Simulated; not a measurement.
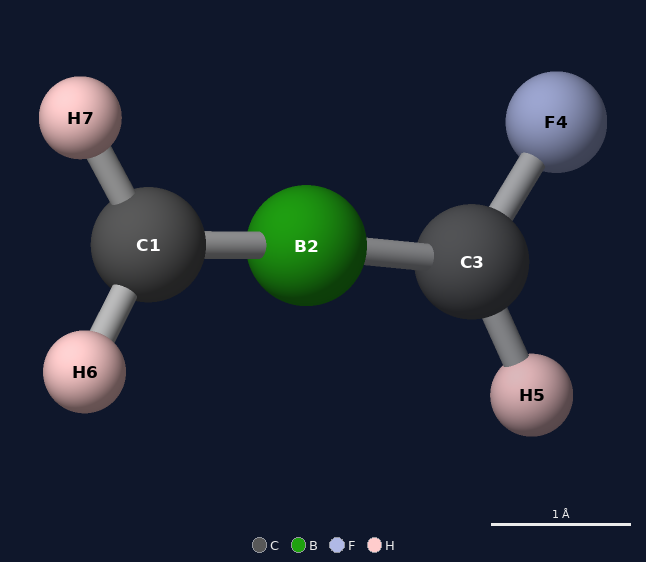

Orthographic view with a scale bar. Charge +1, singlet. The computed structure is the end point of a PBE0-D4/def2-TZVP optimisation. No frequency run is at hand to confirm it as a minimum.

Write Cartesian coordinates in Å in the frame of the picture: x to the right, y up, z towards the viewer, origin at the mean of the atomic positions.

```xyz
7
C2H3BF
C   -1.18   0.05   0.84
B   -0.04   0.04   0.02
C    1.16  -0.08  -0.82
F    1.77   0.94  -1.29
H    1.60  -1.04  -1.10
H   -1.64  -0.87   1.19
H   -1.67   0.97   1.15
```

The PBE0-D4/def2-TZVP run behind this (7 atoms in its input) took 19 s on 2 threads of Arm Neoverse V2. The host was shared, and the program was a development build.
